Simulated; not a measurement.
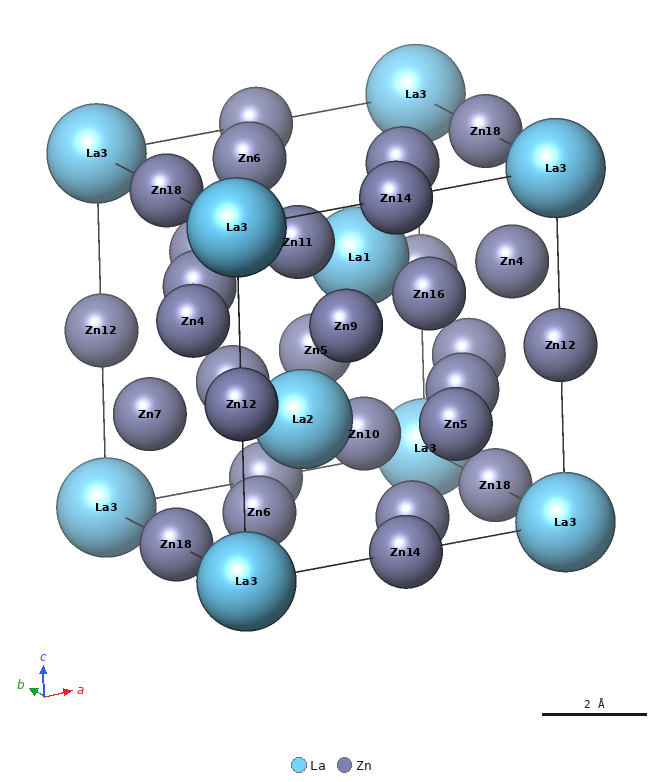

Figure 1. The structure as given in the input (spheres-only view of the cell of the calculation, seen slightly off an axis; atoms are numbered from 1 in the order of the input). An atom can appear more than once, as a periodic image.

Single-point calculation of LaZn₅

- system: LaZn₅ (P6/mmm, 18 atoms in the cell)
- method: DFT, PBE, plane waves, PAW, no spin polarisation

The structure was built on a prototype by a generator; it need not be a known phase. Figures and captions count atoms from 1; the log counts them from 0 in places.

Input file:
```yaml
crystal:
  lattice:
    - [2.7315674512, 4.7312136098, -4.2794638613]
    - [2.7315674512, -4.7312136098, -4.2794638613]
    - [-5.4631349024, 0.0, -4.2794638613]
  atoms:
    - { symbol: La, position: [0.6666666667, 0.6666666667, 0.6666666667] }
    - { symbol: La, position: [0.3333333333, 0.3333333333, 0.3333333333] }
    - { symbol: La, position: [0.0, 1.0, 1.0] }
    - { symbol: Zn, position: [0.0, 0.3333333333, 0.6666666667] }
    - { symbol: Zn, position: [0.6666666667, 1.0, 0.3333333333] }
    - { symbol: Zn, position: [0.3333333333, 0.6666666667, 0.0] }
    - { symbol: Zn, position: [0.0, 0.6666666667, 0.3333333333] }
    - { symbol: Zn, position: [0.6666666667, 0.3333333333, 1.0] }
    - { symbol: Zn, position: [0.3333333333, 0.0, 0.6666666667] }
    - { symbol: Zn, position: [0.6666666667, 0.6666666667, 0.1666666667] }
    - { symbol: Zn, position: [0.3333333333, 0.3333333333, 0.8333333333] }
    - { symbol: Zn, position: [0.0, 0.0, 0.5] }
    - { symbol: Zn, position: [0.8333333333, 0.3333333333, 0.3333333333] }
    - { symbol: Zn, position: [0.5, 0.0, 0.0] }
    - { symbol: Zn, position: [0.1666666667, 0.6666666667, 0.6666666667] }
    - { symbol: Zn, position: [0.6666666667, 0.1666666667, 0.6666666667] }
    - { symbol: Zn, position: [0.3333333333, 0.8333333333, 0.3333333333] }
    - { symbol: Zn, position: [0.0, 0.5, 0.0] }
  symmetry: { detect: false }
basis:
  ecutwfc: 420
  xc_grid: 2
kpoints:
  mp_grid: { grid: [3, 3, 3], shift: [0.0, 0.0, 0.0] }
hamiltonian:
  xc: pbe
scf:
  occupations: { method: tetrahedron }
  convergence: { dr2_threshold: 1.0e-05 }
output:
  forces: true
  eigenvalues: true
  stress: true
```

Hardware: 8 threads of Arm Neoverse V1, 24 GiB of memory available, shared host.

Launched with:
```bash
dft run input.yaml --threads 8 --pin off --max-ram 14336MiB --backend cpu --events-out ev --progress --plain --runs-dir out
```

The program's output:
```
Warning: output.forces, output.stress, relax.cell or npt_langevin: where a Kohn–Sham band that disperses or a degenerate level is filled in part under the method tetrahedron, the forces or the stress that this run publishes need not agree with its energy (scf.occupations.method in the input reference, under Limitations); prefer a smearing scheme for the forces or the stress
Warning: scf.convergence.dr2_threshold = 1e-5 eV is looser than this run's default, which is 1e-7 eV or tighter. The error in the forces grows as the threshold's square root, so leave the key out unless less accurate forces are enough
Warning: output.stress: scf.convergence.dr2_threshold = 1e-5 eV is looser than the 1.8e-9 eV advised for a printed stress (1e-10 eV for each atom of the cell: 18). What an SCF threshold leaves in a stress goes as its square root, and in the free energy as the threshold itself, and one threshold admits the most on a small cell: of the crystals measured, under no hybrid functional and no lock of the moments, on runs that ended without the residual-converged pass, on stresses that held no estimate of that error, the worst erred by over 100 MPa in a component at 1e-7 eV an atom and by under 5 at 1e-10. Set scf.convergence.dr2_threshold to 1.8e-9 eV or tighter. The threshold is an SCF's pass mark: one that does not reach it within its budget of iterations ends unconverged, or closes short of it on a stop that the run arms, and scf.convergence.dr2_threshold's page says what that costs each kind of run
band count auto-derived: 131 (N_el = 213.0; filled up to band 107; 128 by the electrons, moments and atoms)
Engine: dft, aarch64-unknown-linux-gnu
Pseudopotentials: kind: paw
Pseudopotential: La, paw, valence charge 11, recommended cutoff 420 eV (normal), La.paw
Pseudopotential: Zn, paw, valence charge 12, recommended cutoff 420 eV (normal), Zn.paw
Functional definition: PBE
  parameter kappa = 0.804
  parameter beta = 0.06672455060314922
  exchange = pbe_x(kappa = kappa, mu = beta*pi^2/3)
  correlation = pbe_c(beta = beta)
Crystal: 18 atoms, lattice volume = 331.837 Å³
Basis set: ecut = 420 eV, 6447 PW (Γ), exchange–correlation on 96×96×96 points (8 copies of the dense FFT grid, shifted against one another)
Bands: 131, of which v1, the nominal top of the filled ones, is band 107 counted from 1 (106 counted from 0)
Symmetry: 1 space group operations
k-points: 14 of 27 (time reversal used)
Non-local potential: La, projectors of the file, l = 0: 3, l = 1: 2, l = 2: 2, l = 3: 3
Non-local potential: Zn, projectors of the file, l = 0: 2, l = 1: 2, l = 2: 3, l = 3: 1
PAW form: soft (Blöchl's): semilocal exchange-correlation on the pseudo side does not see the compensation charge
PAW one-centre angular grid: La, 590 points (default); XC on 64 Gauss nodes
PAW one-centre angular grid: Zn, 590 points (default); XC on 64 Gauss nodes
Initial density: superposition of atomic densities (neutral atoms: chi_scale 0, normalization atom), corrected by the library's trained network
Initial wavefunctions: pseudopotential atomic-orbital guess
Functional: x = pbe(κ = 0.804, μ = 0.2195149727645171), c = pbe(β = 0.06672455060314922)
SCF iter   1: F=—  HF=-68541.508619 eV  |F-HF|=—  |Δ(HF+E_count)|=         —  Δρ=1.79e-3  dr2=2.40e-2  ethr=1.77e-3  ⟨swp⟩=6.0  Hψ=7724  notcnv=0
preconditioner: auto → Kerker (q_TF=auto, 2.534 Å⁻¹)  [metal: no gap  n_scr=86 (ndim 8)  ℏωp=29.3 eV  f_vac=0.000]
SCF iter   2: F=—  HF=-68541.502010 eV  |F-HF|=—  |Δ(HF+E_count)|=   6.61e-3  Δρ=1.04e-3  dr2=7.92e-3  ethr=1.13e-5  ⟨swp⟩=2.6  Hψ=3731  notcnv=0  defer=257
SCF iter   3: F=—  HF=-68541.502075 eV  |F-HF|=—  |Δ(HF+E_count)|=   6.60e-5  Δρ=8.40e-4  dr2=2.85e-3  ethr=3.72e-6  ⟨swp⟩=2.9  Hψ=3030  notcnv=0  defer=257
SCF iter   4: F=—  HF=-68541.502042 eV  |F-HF|=—  |Δ(HF+E_count)|=   3.31e-5  Δρ=1.65e-4  dr2=7.97e-5  ethr=1.34e-6  ⟨swp⟩=3.0  Hψ=3008  notcnv=0  defer=257
SCF iter   5: F=—  HF=-68541.502056 eV  |F-HF|=—  |Δ(HF+E_count)|=   1.35e-5  Δρ=6.79e-5  dr2=1.27e-5  ethr=3.74e-8  ⟨swp⟩=3.6  Hψ=3241  notcnv=0  defer=257
SCF iter   6: F=-68541.502057 eV  HF=-68541.502058 eV  |F-HF|=4.72e-7  |Δ(HF+E_count)|=   1.88e-6  Δρ=1.84e-5  dr2=9.37e-7  ethr=4.69e-9  ⟨swp⟩=7.0  Hψ=7833  notcnv=0
SCF 1 converged in 6 iterations: F = -68541.502057 eV  dr2 = 9.37e-7
  greatest PAW one-centre occupation: 0.981 electrons in one spin orbital (limit 2), on the Zn atom at site 9 (counted from 0), in its partial waves of l = 2
SCF converged after 6 iterations
Stability not checked: this state was not tested for a lower state beside it, because cold or Methfessel-Paxton smearing, or corrected tetrahedra, fill the levels in a way that the test cannot read (fill_not_monotonic; see scf.lower_state_search)
Free energy (F): -68541.502057 eV
Harris-Foulkes:  -68541.502058 eV  (|F-HF|=4.72e-7)
Internal energy: -68541.478436 eV  (E = F + TS)
E sigma→0 (E₀):  -68541.502057 eV
Entropy (-TS):   -0.023621 eV (-1.312 meV/atom)
Fermi energy:    11.079250 eV
--- Per-component energies (eV) ---
  E_band       = 652.301239
  E_kinetic    = 2542.639395
  E_local      = -26513.148957  (includes V_loc(G=0)·N_el)
  E_nonlocal   = 9428.806827
  E_hartree    = 11237.297244
  E_xc         = -2488.143291
  E_vxc        = -1237.532927  (∫ρ·V_xc dr)
  E_paw        = -43607.004260  (= ΣΔE_a)
  E_vpaw       = -6043.075722  (= ΣTr[D̂ρ^β])
  E_aug_tail   = -0.005563  (compensation charges beyond the density's cutoff)
  E_ewald      = -19141.919831
  E_smearing   = -0.023621  (= −TS)
  E_closure    = -0.000000  (closes the sum)
  Σ components = -68541.502057   (vs F -68541.502057, Δ=0.00e0)
--- Forces (eV/Å), atoms counted from 1 ---
  atom   1  La     0.00000047     0.00000096    -0.00000009
  atom   2  La    -0.00000117     0.00000050     0.00000247
  atom   3  La    -0.00000053    -0.00000116    -0.00000230
  atom   4  Zn    -0.00000053    -0.00000148    -0.00000039
  atom   5  Zn    -0.00000020    -0.00000270     0.00000036
  atom   6  Zn    -0.00000022    -0.00000141     0.00000040
  atom   7  Zn     0.00000076     0.00000238    -0.00000016
  atom   8  Zn     0.00000021     0.00000126     0.00000005
  atom   9  Zn     0.00000029     0.00000186    -0.00000013
  atom  10  Zn     0.00000039    -0.00000030     0.00000016
  atom  11  Zn    -0.00000003    -0.00000043     0.00000028
  atom  12  Zn    -0.00000018     0.00000006    -0.00000050
  atom  13  Zn     0.00000015     0.00000047     0.00000004
  atom  14  Zn    -0.00000037    -0.00000022    -0.00000005
  atom  15  Zn    -0.00000035     0.00000008    -0.00000002
  atom  16  Zn    -0.00000007    -0.00000010     0.00000000
  atom  17  Zn     0.00000030    -0.00000004     0.00000013
  atom  18  Zn     0.00000037     0.00000037    -0.00000022
  max |Σ_I F_I| component: 7.18e-7 eV/Å
--- Stress (GPa, compression-positive) ---
        0.032757       0.000001       0.000002
        0.000001       0.032747      -0.000003
        0.000002      -0.000003      -0.146317
  P = ⅓ Tr σ = -0.0269 GPa (-0.269 kbar)
--- Band table (eV; the first three rows and the last of 14) ---
  k-point 0: bands = ["-21.5829", "-21.5714", "-21.5714", "-5.4304", "-5.4304", "-5.4304", "-5.4304", "-5.4106", "-5.4105", "-5.2975", "-5.2975", "-5.1153", "1.8158", "3.1046", "3.1046", "3.1046", "3.1046", "3.1314", "3.2873", "3.2873", "3.3060", "3.3060", "3.4157", "3.4157", "3.4423", "3.4423", "3.4423", "3.4423", "3.4569", "3.4883", "3.4883", "3.5146", "3.5146", "3.5859", "3.5860", "3.5966", "3.5966", "3.5966", "3.5966", "3.6293", "3.6440", "3.6440", "3.6658", "3.6658", "3.6658", "3.6658", "3.7663", "3.8242", "3.8242", "3.8403", "3.8403", "3.9035", "3.9035", "3.9036", "3.9036", "3.9051", "3.9051", "3.9102", "3.9102", "3.9863", "4.0339", "4.0339", "4.0623", "4.0623", "4.0623", "4.0623", "4.1138", "4.1138", "4.1138", "4.1138", "4.1583", "4.1859", "4.1860", "4.2022", "4.2022", "4.2102", "4.2102", "4.2648", "4.2648", "4.2748", "4.2748", "4.2748", "4.2748", "4.2959", "4.2959", "4.4742", "4.4743", "4.5162", "5.1609", "5.1609", "5.1609", "5.1609", "7.4909", "7.8379", "7.8379", "7.8379", "7.8379", "8.0026", "8.0026", "8.2774", "8.2774", "10.0508", "10.2266", "10.5354", "10.5354", "11.2363", "11.2363", "11.8427", "11.8427", "11.8427", "11.8427", "12.9148", "12.9148", "12.9158", "12.9158", "12.9158", "12.9159", "12.9257", "12.9257", "12.9756", "12.9756", "13.0230", "13.0481", "13.0482", "13.1116", "13.1116", "13.1263", "13.1709", "13.1709", "13.1709", "13.1709"]
  k-point 1: bands = ["-21.5808", "-21.5761", "-21.5687", "-5.4532", "-5.4392", "-5.4324", "-5.4192", "-5.4123", "-5.3965", "-5.3508", "-5.2185", "-5.1461", "2.1436", "2.7836", "3.0997", "3.1398", "3.1981", "3.2606", "3.2697", "3.2755", "3.3068", "3.3421", "3.3597", "3.3833", "3.3938", "3.4005", "3.4197", "3.4251", "3.4257", "3.4548", "3.4664", "3.5071", "3.5114", "3.5344", "3.5355", "3.5648", "3.5653", "3.5675", "3.5908", "3.6808", "3.6808", "3.7053", "3.7070", "3.7635", "3.7700", "3.7826", "3.7956", "3.7997", "3.8176", "3.8212", "3.8316", "3.8386", "3.8643", "3.8842", "3.9493", "3.9549", "3.9776", "3.9828", "3.9835", "4.0065", "4.0204", "4.0523", "4.0579", "4.0607", "4.0715", "4.0857", "4.1035", "4.1112", "4.1366", "4.1425", "4.1614", "4.1617", "4.1779", "4.1905", "4.1922", "4.1969", "4.2043", "4.2045", "4.2053", "4.2194", "4.2352", "4.2927", "4.3011", "4.3354", "4.3623", "4.3783", "4.4162", "4.4516", "4.4593", "5.0996", "5.5021", "6.0409", "6.3361", "6.6505", "7.1252", "7.8013", "8.3049", "8.3437", "8.9830", "9.1523", "9.6981", "9.8505", "10.2034", "10.3128", "10.6680", "11.0048", "11.0774", "11.1582", "11.7513", "11.9382", "12.3090", "12.5351", "12.5969", "12.6936", "12.7394", "12.8670", "12.8857", "12.9050", "12.9787", "12.9931", "13.0146", "13.0437", "13.0446", "13.0528", "13.0679", "13.1082", "13.1090", "13.1236", "13.1627", "13.1787", "13.2137"]
  k-point 2: bands = ["-21.5808", "-21.5761", "-21.5687", "-5.4532", "-5.4392", "-5.4324", "-5.4192", "-5.4123", "-5.3965", "-5.3508", "-5.2185", "-5.1461", "2.1436", "2.7836", "3.0997", "3.1398", "3.1981", "3.2606", "3.2696", "3.2755", "3.3068", "3.3421", "3.3597", "3.3833", "3.3938", "3.4005", "3.4197", "3.4251", "3.4257", "3.4548", "3.4664", "3.5071", "3.5114", "3.5344", "3.5355", "3.5648", "3.5653", "3.5675", "3.5908", "3.6808", "3.6808", "3.7053", "3.7070", "3.7635", "3.7700", "3.7826", "3.7956", "3.7997", "3.8176", "3.8213", "3.8316", "3.8385", "3.8643", "3.8842", "3.9493", "3.9549", "3.9776", "3.9828", "3.9835", "4.0065", "4.0203", "4.0523", "4.0579", "4.0607", "4.0715", "4.0857", "4.1035", "4.1112", "4.1366", "4.1425", "4.1614", "4.1617", "4.1779", "4.1905", "4.1922", "4.1969", "4.2042", "4.2044", "4.2053", "4.2194", "4.2353", "4.2927", "4.3011", "4.3354", "4.3623", "4.3783", "4.4162", "4.4516", "4.4593", "5.0996", "5.5021", "6.0409", "6.3361", "6.6505", "7.1252", "7.8013", "8.3049", "8.3437", "8.9830", "9.1523", "9.6981", "9.8505", "10.2034", "10.3128", "10.6680", "11.0048", "11.0774", "11.1582", "11.7513", "11.9382", "12.3090", "12.5351", "12.5969", "12.6936", "12.7394", "12.8670", "12.8857", "12.9050", "12.9787", "12.9931", "13.0146", "13.0437", "13.0446", "13.0528", "13.0679", "13.1082", "13.1090", "13.1236", "13.1627", "13.1787", "13.2137"]
  k-point 13: bands = ["-21.5799", "-21.5759", "-21.5697", "-5.4669", "-5.4665", "-5.4295", "-5.4155", "-5.4036", "-5.3883", "-5.3632", "-5.2175", "-5.1445", "2.6187", "2.8915", "2.9889", "2.9925", "3.0760", "3.1762", "3.2215", "3.2239", "3.3131", "3.3374", "3.3735", "3.3767", "3.3791", "3.4284", "3.4323", "3.4459", "3.4829", "3.5383", "3.5397", "3.5499", "3.5540", "3.5689", "3.5725", "3.6080", "3.6081", "3.6153", "3.6339", "3.6377", "3.6624", "3.6764", "3.7272", "3.7488", "3.7681", "3.7791", "3.7799", "3.7841", "3.7956", "3.8444", "3.8740", "3.8866", "3.8942", "3.9365", "3.9461", "3.9605", "3.9654", "3.9695", "3.9961", "4.0323", "4.0357", "4.0398", "4.0580", "4.0784", "4.1056", "4.1218", "4.1337", "4.1352", "4.1412", "4.1426", "4.1617", "4.1659", "4.1678", "4.1904", "4.1994", "4.2082", "4.2101", "4.2118", "4.2244", "4.2379", "4.2436", "4.2517", "4.3563", "4.3721", "4.3854", "4.4398", "4.4465", "4.4667", "4.5313", "4.6196", "4.9304", "5.3123", "5.3168", "7.5985", "7.6628", "8.1434", "8.4927", "8.6321", "9.2950", "9.3287", "9.4598", "9.8370", "10.1647", "10.2033", "10.4580", "10.5612", "11.4139", "11.4302", "11.7054", "11.8312", "11.9291", "12.0312", "12.5730", "12.6525", "12.6547", "12.6662", "12.8316", "12.9555", "12.9714", "12.9995", "13.0234", "13.0433", "13.0479", "13.0491", "13.0697", "13.0911", "13.1005", "13.1184", "13.1197", "13.1907", "13.2262"]
```

Key numbers:

```tsv
quantity	value
outcome	converged
space group (tolerance 0.01 Å)	P6/mmm (191)
electrons treated	213
free energy	−68541.5021 eV
Fermi energy	11.079 eV
gap on the k-point mesh	none (metallic)
pressure	−0.03 GPa
largest force (length of the vector)	under 0.001 eV/Å
wall time	11 s (CPU time 83 s)
peak memory	1.9 GiB
```

Remarks:

Settings chosen away from the usual ones: scf.convergence.dr2_threshold set to 1e-05; scf.occupations.width removed; scf.occupations.method set to tetrahedron (from gaussian); crystal.symmetry set to {"detect": false}. These settings are looser than, or depart from, a standard set-up, so the numbers are not reference values for this system. Warnings of the run: the SCF threshold is loose for the printed forces; the SCF threshold is looser than advised for the printed stress; forces and stress from tetrahedron occupations may miss the slope of the energy.
